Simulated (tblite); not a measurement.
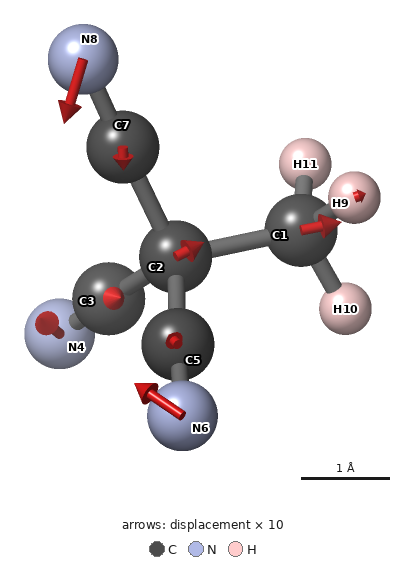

A relaxation of C5H3N3. The starting structure is drawn; red arrows show the displacements, magnified 10 times. The two geometries are superimposed by the best rigid fit.

Style: ball-and-stick. Shown at a tilt.

Computed with GFN2-xTB geometry optimisation, gas phase (tblite 0.8.0). 

Question: Atoms of which element are displaced furthest, and by how much?

Answer: Nitrogen: up to 0.078 Å, against 0.049 Å for carbon.

Question: What happened in the run?

Answer: N8 moves most after the best rigid fit: 0.078 Å. By element the largest moves are N 0.078 Å, C 0.049 Å, H 0.014 Å. Among the contacts that change: C5–N6 1.168 → 1.140 Å, C2–C3 1.480 → 1.459 Å, C3–N4 1.155 → 1.140 Å, C1–H10 1.099 → 1.089 Å. Among the angles between lasting bonds that change: C2–C1–H11 112.7° → 109.8°, C3–C2–C5 111.2° → 108.5°, H9–C1–H10 106.7° → 109.1°. After 19 geometry steps the energy has fallen by 4.08 kcal/mol.

Timing: the GFN2-xTB geometry optimisation behind this (11 atoms in its input) needed 0.07 s on one thread of Arm Neoverse V2, with a peak memory of 0.18 GiB. The host was shared with other jobs, which can slow a run.
